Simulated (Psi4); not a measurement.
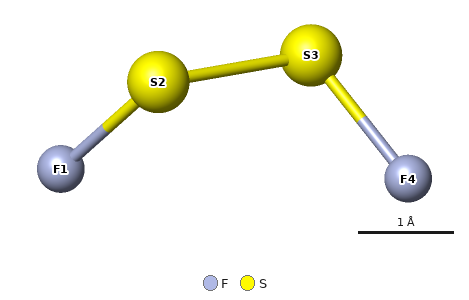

The structure (ball-and-stick view, seen at a tilt; atoms are numbered from 1 in the order of the input).

## Energy and gradient calculation of S2F2

The run: energy and gradient calculation of S2F2 (Difluorodisulfane), SMILES FSSF. Method and program: PBE0/6-31G*, RKS (Psi4 1.11).

The geometry comes from this level: GFN2-xTB.

## Input (job.inp)
```
memory 1600 MB

molecule molecule1 {
  0 1
  F     -1.807340    -0.221690    -0.627860
  S     -0.459150     0.805490    -0.623660
  S      1.055580    -0.303530    -0.217800
  F      1.210900    -0.280260     1.469320
  units angstrom
  symmetry c1
}

set basis 6-31G*
set scf_type df
set guess sapgau

e = gradient("pbe0")
```

Command:
```bash
psi4 -i job.inp -o job.out -n 1
```

## Log
```
Psi4 1.11 release

gradient() will perform analytic gradient computation.

   => Loading Basis Set <=

    Name: 6-31G*
    Role: ORBITAL
    Keyword: BASIS

         ---------------------------------------------------------
                                   SCF
                              RKS Reference
                        1 Threads,   1525 MiB Core
         ---------------------------------------------------------

  ==> Geometry <==

    Molecular point group: c1
    Full point group: C1

    Geometry (in Angstrom), charge = 0, multiplicity = 1:

       Center              X                  Y                   Z               Mass
    ------------   -----------------  -----------------  -----------------  -----------------
         F           -1.883243696491    -0.285574557323    -0.520770328704    18.998403162730
         S           -0.535053696491     0.741605442677    -0.516570328704    31.972071174400
         S            0.979676303509    -0.367414557323    -0.110710328704    31.972071174400
         F            1.134996303509    -0.344144557323     1.576409671296    18.998403162730

  Running in c1 symmetry.

  Rotational constants: A =      0.34392  B =      0.08999  C =      0.08386 [cm^-1]
  Rotational constants: A =  10310.58077  B =   2697.93653  C =   2514.01824 [MHz]
  Nuclear repulsion =  224.834004591039388

  Charge       = 0
  Multiplicity = 1
  Electrons    = 50
  Nalpha       = 25
  Nbeta        = 25

  ==> Algorithm <==

  SCF Algorithm Type is DF.
  DIIS enabled.
  MOM disabled.
  Fractional occupation disabled.
  Guess Type is SAPGAU.
  Energy threshold   = 1.00e-08
  Density threshold  = 1.00e-08
  Integral threshold = 1.00e-12

  ==> Primary Basis <==

  Basis Set: 6-31G*
    Blend: 6-31G*
    Number of shells: 28
    Number of basis functions: 68
    Number of Cartesian functions: 68
    Spherical Harmonics?: false
    Max angular momentum: 2

  ==> DFT Potential <==

   => LibXC <=

    Version 7.1.2

   => Composite Functional: PBE0 <=

    PBE0 Hyb-GGA Exchange-Correlation Functional

    Deriv               =              1
    GGA                 =           TRUE
    Meta                =          FALSE

    Exchange Hybrid     =           TRUE
    MP2 Hybrid          =          FALSE

   => Exchange Functionals <=

    0.7500   Perdew, Burke & Ernzerhof

   => Exact (HF) Exchange <=

    0.2500               HF

   => Correlation Functionals <=

    1.0000   Perdew, Burke & Ernzerhof

   => LibXC Density Thresholds  <==

    XC_HYB_GGA_XC_PBEH:  1.00E-15

   => Molecular Quadrature <=

    Radial Scheme          =       TREUTLER
    Pruning Scheme         =           NONE
    Nuclear Scheme         =       TREUTLER

    Blocking Scheme        =         OCTREE
    BS radius alpha        =              1
    Pruning alpha          =              1
    Radial Points          =             75
    Spherical Points       =            302
    Total Points           =          85235
    Total Blocks           =            696
    Max Points             =            256
    Max Functions          =             66
    Weights Tolerance      =       1.00E-15

   => Loading Basis Set <=

    Name: (6-31G* AUX)
    Role: JKFIT
    Keyword: DF_BASIS_SCF

   => Loading Basis Set <=

    Name: SAP_HELFEM_LARGE
    Role: ORBITAL
    Keyword: SAPGAU_BASIS

  ==> Integral Setup <==

  DFHelper Memory: AOs need 0.017 GiB; user supplied 0.987 GiB.
  SCF_SUBTYPE=INCORE selected. In-core MEM_DF algorithm will be used.
  Using in-core AOs.

  ==> MemDFJK: Density-Fitted J/K Matrices <==

    J tasked:                   Yes
    K tasked:                   Yes
    wK tasked:                   No
    Memory [MiB]:              1011
    Algorithm:                 Core
    Schwarz Cutoff:           1E-12
    Mask sparsity (%):       2.5087
    Fitting Condition:        1E-10

   => Auxiliary Basis Set <=

  Basis Set: (6-31G* AUX)
    Blend: CC-PVDZ-JKFIT
    Number of shells: 120
    Number of basis functions: 422
    Number of Cartesian functions: 422
    Spherical Harmonics?: false
    Max angular momentum: 3

  Cached 100.0% of DFT collocation blocks in 0.130 [GiB].

  Minimum eigenvalue in the overlap matrix is 8.6791546741E-03.
  Reciprocal condition number of the overlap matrix is 1.7405575182E-03.
    Using symmetric orthogonalization.

  ==> Pre-Iterations <==

   -------------------------------------------------------
    Irrep   Nso     Nmo     Nalpha   Nbeta   Ndocc  Nsocc
   -------------------------------------------------------
     A         68      68      25      25      25       0
   -------------------------------------------------------
    Total      68      68      25      25      25       0
   -------------------------------------------------------

  ==> Iterations <==

                           Total Energy        Delta E     RMS |[F,P]|

   @DF-RKS iter   1:  -995.27945241524765   -9.95279e+02   1.03308e-02 ADIIS/DIIS
   @DF-RKS iter   2:  -995.19916179101938    8.02906e-02   1.35210e-02 ADIIS/DIIS
   @DF-RKS iter   3:  -995.48446142317312   -2.85300e-01   3.29922e-03 ADIIS/DIIS
   @DF-RKS iter   4:  -995.50497879940156   -2.05174e-02   8.33481e-04 ADIIS/DIIS
   @DF-RKS iter   5:  -995.50634976872811   -1.37097e-03   7.07779e-05 DIIS
   @DF-RKS iter   6:  -995.50636463740625   -1.48687e-05   2.40965e-05 DIIS
   @DF-RKS iter   7:  -995.50636606810542   -1.43070e-06   1.23515e-05 DIIS
   @DF-RKS iter   8:  -995.50636635425258   -2.86147e-07   3.42843e-06 DIIS
   @DF-RKS iter   9:  -995.50636638334981   -2.90972e-08   7.75708e-07 DIIS
   @DF-RKS iter  10:  -995.50636638486355   -1.51374e-09   3.58613e-07 DIIS
   @DF-RKS iter  11:  -995.50636638522531   -3.61752e-10   4.74700e-08 DIIS
   @DF-RKS iter  12:  -995.50636638523156   -6.25278e-12   9.78025e-09 DIIS
  Energy and wave function converged.

  ==> Post-Iterations <==

   Electrons on quadrature grid:
      Ntotal   =   49.9999551173 ; deviation = -4.488e-05

    Orbital Energies [Eh]
    ---------------------

    Doubly Occupied:

       1A    -89.154398     2A    -89.154255     3A    -24.793870
       4A    -24.793795     5A     -8.116890     6A     -8.116696
       7A     -6.056797     8A     -6.056561     9A     -6.051207
      10A     -6.050740    11A     -6.043809    12A     -6.043660
      13A     -1.220459    14A     -1.216133    15A     -0.882884
      16A     -0.687088    17A     -0.543023    18A     -0.496212
      19A     -0.484003    20A     -0.451246    21A     -0.449911
      22A     -0.432148    23A     -0.369872    24A     -0.312506
      25A     -0.310306

    Virtual:

      26A     -0.068013    27A     -0.064063    28A     -0.013738
      29A      0.237594    30A      0.281799    31A      0.321228
      32A      0.335913    33A      0.338628    34A      0.373877
      35A      0.377881    36A      0.465527    37A      0.553944
      38A      0.554976    39A      0.650311    40A      0.706171
      41A      0.738952    42A      0.789672    43A      0.818777
      44A      0.896449    45A      0.898456    46A      1.180950
      47A      1.184226    48A      1.239698    49A      1.264945
      50A      1.275844    51A      1.304609    52A      1.332425
      53A      1.598879    54A      1.671448    55A      1.850653
      56A      1.851090    57A      1.852200    58A      1.871613
      59A      1.924866    60A      1.925175    61A      1.934029
      62A      1.946440    63A      2.489582    64A      2.498634
      65A      3.779818    66A      3.846281    67A      3.966403
      68A      4.001811

    Final Occupation by Irrep:
              A
    DOCC [    25 ]
    NA   [    25 ]
    NB   [    25 ]

  @DF-RKS Final Energy:  -995.50636638523156

   => Energetics <=

    Nuclear Repulsion Energy =            224.8340045910393883
    One-Electron Energy =               -1825.6291512096036058
    Two-Electron Energy =                 659.5851462577835491
    DFT Exchange-Correlation Energy =     -54.2963660244509612
    Empirical Dispersion Energy =           0.0000000000000000
    VV10 Nonlocal Energy =                  0.0000000000000000
    Total Energy =                       -995.5063663852315585

Computation Completed

Properties will be evaluated at   0.000000,   0.000000,   0.000000 [a0]

Properties computed using the SCF density matrix

 Multipole Moments:

 ------------------------------------------------------------------------------------
     Multipole            Electronic (a.u.)      Nuclear  (a.u.)        Total (a.u.)
 ------------------------------------------------------------------------------------

 L = 1.  Multiply by 2.5417464519 to convert [e a0] to [Debye]
 Dipole X            :         -0.3656006            0.7175955            0.3519949
 Dipole Y            :         -0.3098401            0.6039227            0.2940826
 Dipole Z            :          0.5180640           -1.0123951           -0.4943311
 Magnitude           :                                                    0.6743502

 ------------------------------------------------------------------------------------

	total time  =          3 seconds =       0.05 minutes

         ------------------------------------------------------------
                                   SCF GRAD
         ------------------------------------------------------------

  ==> Geometry <==

    Molecular point group: c1
    Full point group: C1

    Geometry (in Angstrom), charge = 0, multiplicity = 1:

       Center              X                  Y                   Z               Mass
    ------------   -----------------  -----------------  -----------------  -----------------
         F           -1.883243696491    -0.285574557323    -0.520770328704    18.998403162730
         S           -0.535053696491     0.741605442677    -0.516570328704    31.972071174400
         S            0.979676303509    -0.367414557323    -0.110710328704    31.972071174400
         F            1.134996303509    -0.344144557323     1.576409671296    18.998403162730

  Nuclear repulsion =  224.834004591039388

  ==> Basis Set <==

  Basis Set: 6-31G*
    Blend: 6-31G*
    Number of shells: 28
    Number of basis functions: 68
    Number of Cartesian functions: 68
    Spherical Harmonics?: false
    Max angular momentum: 2

  ==> DFJKGrad: Density-Fitted SCF Gradients <==

    Gradient:                    1
    J tasked:                  Yes
    K tasked:                  Yes
    wK tasked:                  No
    Integrals threads:           1
    Memory [MiB]:             1144
    Schwarz Cutoff:          1E-12
    Fitting Condition:       1E-10

   => Auxiliary Basis Set <=

  Basis Set: (6-31G* AUX)
    Blend: CC-PVDZ-JKFIT
    Number of shells: 120
    Number of basis functions: 422
    Number of Cartesian functions: 422
    Spherical Harmonics?: false
    Max angular momentum: 3

  ==> DFT Potential <==

   => LibXC <=

    Version 7.1.2

   => Composite Functional: PBE0 <=

    PBE0 Hyb-GGA Exchange-Correlation Functional

    Deriv               =              1
    GGA                 =           TRUE
    Meta                =          FALSE

    Exchange Hybrid     =           TRUE
    MP2 Hybrid          =          FALSE

   => Exchange Functionals <=

    0.7500   Perdew, Burke & Ernzerhof

   => Exact (HF) Exchange <=

    0.2500               HF

   => Correlation Functionals <=

    1.0000   Perdew, Burke & Ernzerhof

   => LibXC Density Thresholds  <==

    XC_HYB_GGA_XC_PBEH:  1.00E-15

   => Molecular Quadrature <=

    Radial Scheme          =       TREUTLER
    Pruning Scheme         =           NONE
    Nuclear Scheme         =       TREUTLER

    Blocking Scheme        =         OCTREE
    BS radius alpha        =              1
    Pruning alpha          =              1
    Radial Points          =             75
    Spherical Points       =            302
    Total Points           =          85235
    Total Blocks           =            696
    Max Points             =            256
    Max Functions          =             66
    Weights Tolerance      =       1.00E-15

  -Total Gradient:
     Atom            X                  Y                   Z
    ------   -----------------  -----------------  -----------------
       1       -0.015802000959    -0.014120674725    -0.000252563421
       2        0.015470699060     0.016518812481     0.001513824669
       3       -0.000346491696    -0.004133761936    -0.022319478881
       4        0.000817591875     0.001843791982     0.020897046919

	total time  =          0 seconds =       0.00 minutes

    Psi4 run time: 0:00:03.07
```

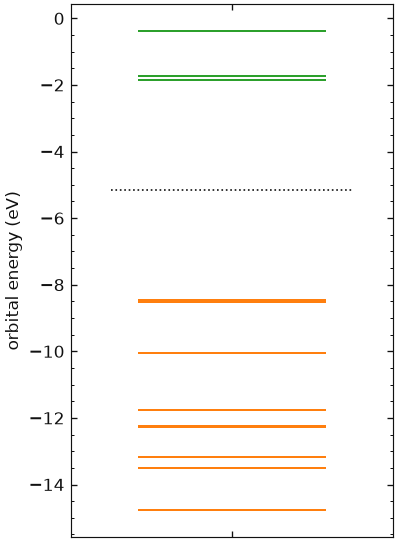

Orbital energies near the frontier; the dotted line parts filled from empty levels, and levels within 0.02 eV of each other stand side by side. Highest filled −8.44 eV, lowest empty −1.85 eV, 6.59 eV apart.

## Results in brief

```tsv
quantity	value
outcome	converged
total energy	−995.506366 hartree
basis functions	68
largest force	1.167 eV/Å
HOMO	−8.44 eV
LUMO	−1.85 eV
dipole moment	1.71 D
hardware	1 thread of Intel Xeon (Sapphire Rapids), 16 GiB of memory available, shared host
wall time	3.9 s
peak memory	0.37 GiB
```
